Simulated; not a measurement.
# Which axis? Three views of Ti

Ti (space group P6₃/mmc, No. 194); a = 2.901 Å and c = 4.587 Å. Cell and atoms were relaxed with PBEsol.

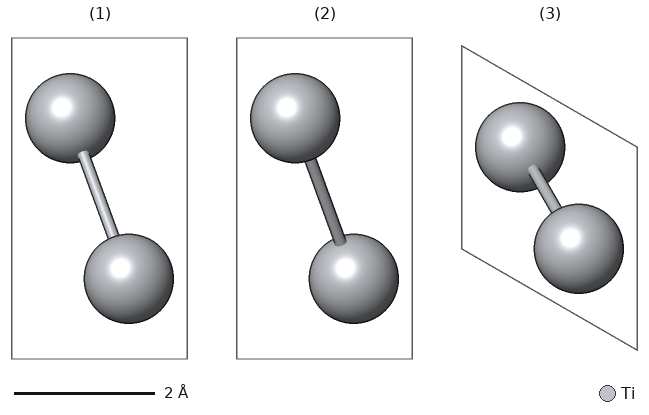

**Which panel looks down c?** Panel (3). Down c the outline of a hexagonal cell is a rhombus with angles of 60° and 120°, 2.90 Å on a side. The other two show rectangles of 2.51 by 4.59 Å, since a and b make an angle of 120° and so one of them is seen foreshortened.

Run time: 38 s on 4 threads of Arm Neoverse V1, shared host (cell relaxation, PBEsol, Ti, 2 atoms, k-mesh 16×16×10, cutoff 420 eV).
